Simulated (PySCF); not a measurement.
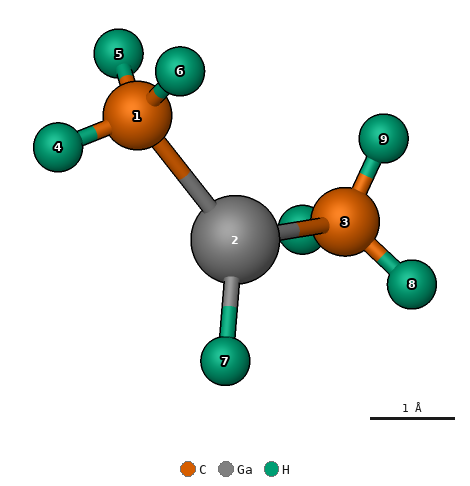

*The structure (ball-and-stick view, seen at a tilt; atoms are numbered from 1 in the order of the input). Sticks mark near contacts.*

Bond lengths as drawn: C–Ga 2.03 Å, C–H 1.09 Å and Ga–H 1.60 Å.

**Run report: C2H7Ga, NMR shielding calculation**

The run: NMR shielding calculation of C2H7Ga, SMILES [CH3][GaH][CH3]. Method and program: GIAO LC-wPBE/pcseg-1 NMR shielding, non-relativistic, gas phase (PySCF 2.14.0).

The geometry comes from this level: GFN2-xTB. It belongs to a series of runs on one base structure; here: LC-wPBE/pcseg-1; grid level 3. Figures and captions count atoms from 1; the log counts them from 0 in places.

### The input
```
{"job": {"kind": "nmr", "xc": "LC-wPBE", "basis": "pcseg-1", "pop": true, "grid": 3}, "charge": 0, "multiplicity": 1}
C      1.732914     0.284284    -0.217808
Ga     0.038160    -0.701339     0.322008
C     -1.754969     0.180046     0.698943
H      2.635823    -0.220813     0.137362
H      1.726695     1.300705     0.189117
H      1.811128     0.369432    -1.306056
H      0.119850    -2.288675     0.459487
H     -2.591850    -0.508845     0.553171
H     -1.903088     1.042740     0.041577
H     -1.805780     0.547120     1.728436
```

The first line tells a small driver script what to run in PySCF; the rest is the geometry in Å.

Launch command:
```bash
OMP_NUM_THREADS=1 python <driver script> task.json out
```

### Log
```
coarse grid: 35080 points
cycle   1  E = -2004.7202166676  dE = -6.976e-01  |g| = 2.749e-01  |ddm| = 2.728e+00
cycle   2  E = -2004.7388701191  dE = -1.865e-02  |g| = 1.543e-01  |ddm| = 4.834e-01
cycle   3  E = -2004.7451504231  dE = -6.280e-03  |g| = 2.814e-02  |ddm| = 1.664e-01
cycle   4  E = -2004.7454985473  dE = -3.481e-04  |g| = 7.136e-03  |ddm| = 5.330e-02
cycle   5  E = -2004.7455159827  dE = -1.744e-05  |g| = 9.981e-04  |ddm| = 1.195e-02
cycle   6  E = -2004.7455169754  dE = -9.926e-07  |g| = 2.088e-04  |ddm| = 2.906e-03
final grid: 117800 points
cycle   7  E = -2004.7455350626  dE = -6.719e-08  |g| = 3.272e-04  |ddm| = 8.747e-04
cycle   8  E = -2004.7455350882  dE = -2.564e-08  |g| = 2.485e-04  |ddm| = 4.988e-04
cycle   9  E = -2004.7455350959  dE = -7.695e-09  |g| = 1.820e-05  |ddm| = 1.791e-04
cycle  10  E = -2004.7455350963  dE = -3.583e-10  |g| = 2.903e-06  |ddm| = 7.186e-05
```

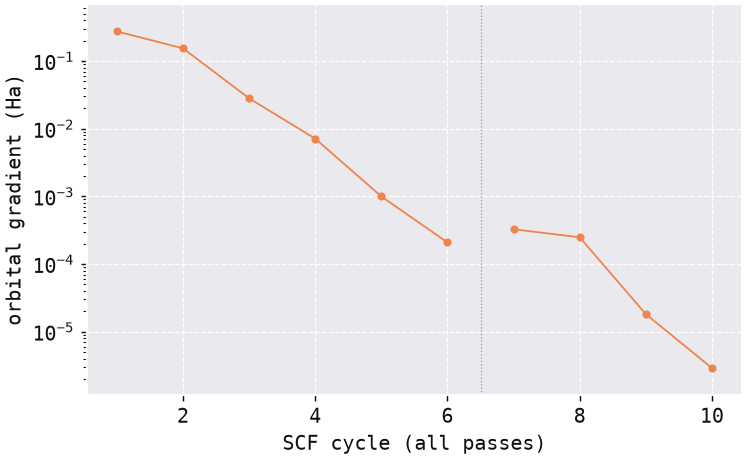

*Convergence of the self-consistent field: orbital gradient against the SCF cycle. The dotted line marks the change from a coarse to the final integration grid.*

The first 6 cycles use a coarse grid, the final grid takes over at cycle 7, and the field converges after 10 cycles in all.

```
converged SCF energy = -2004.7455350963

GIAO shielding tensors (ppm)
atom      isotropic    diamagn.    paramagn.     s11        s22        s33       span
  0 C      197.584     248.580     -50.995    179.491    202.843    210.419     30.927
  1 Ga    1134.747    2637.559   -1502.812    889.367   1043.575   1471.299    581.932
  2 C      197.550     248.560     -51.010    179.976    202.691    209.984     30.008
  3 H       31.069      28.912       2.157     26.596     28.018     38.592     11.996
  4 H       31.170      30.067       1.102     26.330     29.046     38.132     11.802
  5 H       31.492      29.485       2.006     27.255     28.088     39.132     11.878
  6 H       24.951      28.303      -3.352     19.974     20.628     34.250     14.276
  7 H       31.015      29.010       2.006     26.474     28.058     38.515     12.041
  8 H       31.223      30.197       1.026     26.436     28.971     38.262     11.826
  9 H       31.496      29.003       2.493     27.187     28.201     39.099     11.913
```

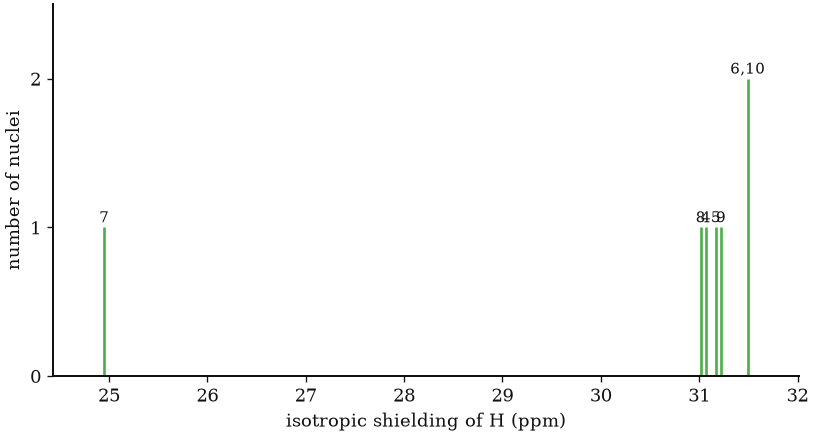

*Isotropic shieldings of the hydrogen nuclei in this fixed geometry, labelled by atom number; shielding grows to the right, so chemical shift grows to the left.*

The least shielded is H7 (25.0 ppm), the most shielded H10 (31.5 ppm).

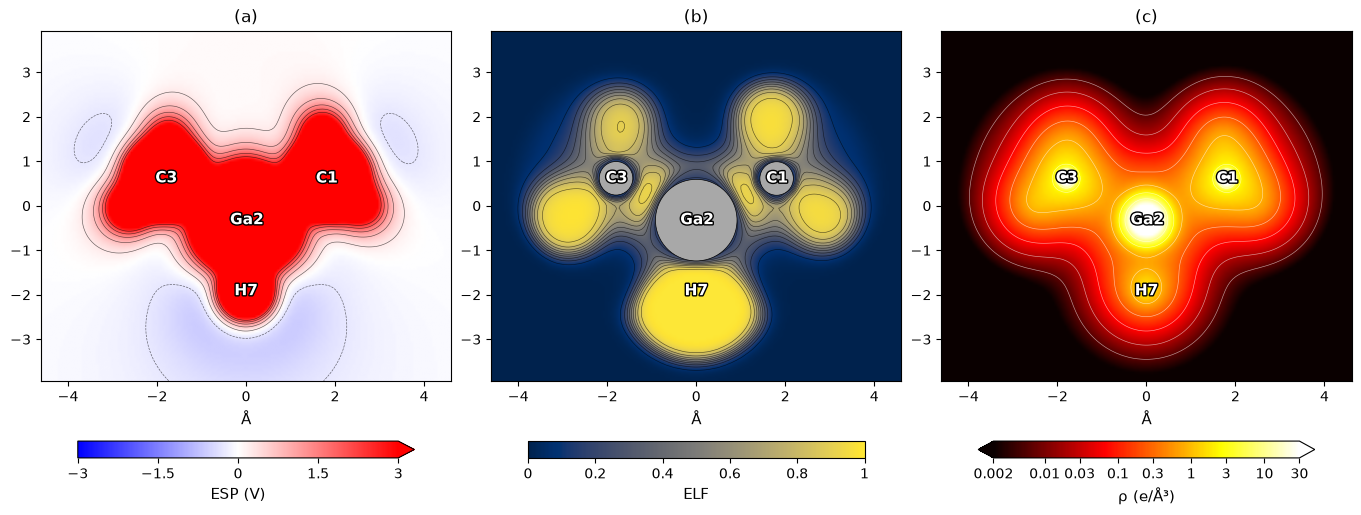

*(a) electrostatic potential; (b) ELF; (c) electron density on the plane of atoms C3, Ga2 and H7. Grey discs, where drawn, cover atomic cores.*

Atoms in the plane: C, Ga and H. C–Ga (2.03 Å): ρ at the midpoint is about 0.69 e/Å³; the ELF peaks at about 0.90 in the valence shell of C, 0.7 Å from its nucleus, and is about 0.55 at the midpoint. Ga–H (1.60 Å): ρ is about 0.92 e/Å³ halfway, with its minimum of 0.73 e/Å³ about 1.0 Å from Ga; the ELF climbs to about 1 towards the hydrogen, as it does in any bond to H.

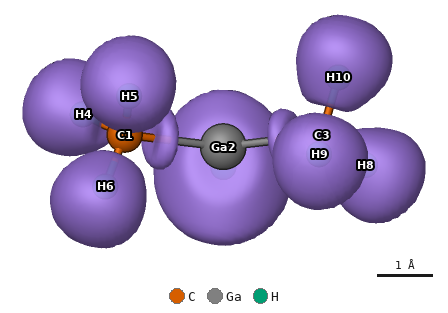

*Isosurface of the electron localisation function at 0.8 (purple), seen from the side. Core shells and regions of very low density are left out.*

The ELF exceeds this value in seven regions around hydrogen nuclei and two lobes of the valence shell of C pointing towards Ga. Along the contacts the grid gives the following. C–Ga (2.03 Å): the ELF peaks at about 0.90 in the valence shell of C, 0.7 Å from its nucleus, and is about 0.55 at the midpoint.

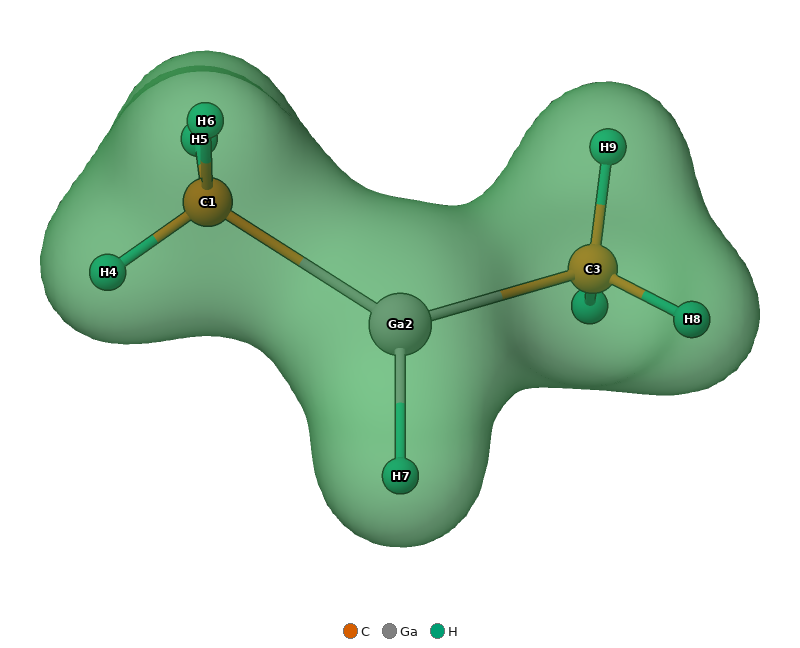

*Isosurface of the electron density at 0.2 e/Å³ (green), seen at a tilt.*

At this value the surface is in one piece. On the grid the lowest density along these lines, outside the cores, is 0.68 e/Å³ (C–Ga, 2.03 Å), 1.8 e/Å³ (C–H, 1.09 Å) and 0.73 e/Å³ (Ga–H, 1.60 Å).

### Summary

| quantity | value |
| --- | --- |
| outcome | converged |
| total energy | −2004.745535 hartree |
| HOMO | −10.49 eV |
| LUMO | 0.98 eV |
| dipole moment | 0.70 D |
| isotropic shielding, C | 197.6 ppm |
| isotropic shielding, Ga | 1134.7 ppm |
| isotropic shielding, H | 25.0 to 31.5 ppm |
| hardware | 1 CPU thread, shared host |
| wall time | 23 s |
| peak memory | 0.5 GiB |

Settings chosen away from the usual ones: LC-wPBE/pcseg-1; grid level 3. Spin–orbit coupling is left out, which matters for the heavy atoms.

Hardware: one thread of Intel Xeon Platinum 8488C. The machine was shared with other jobs.
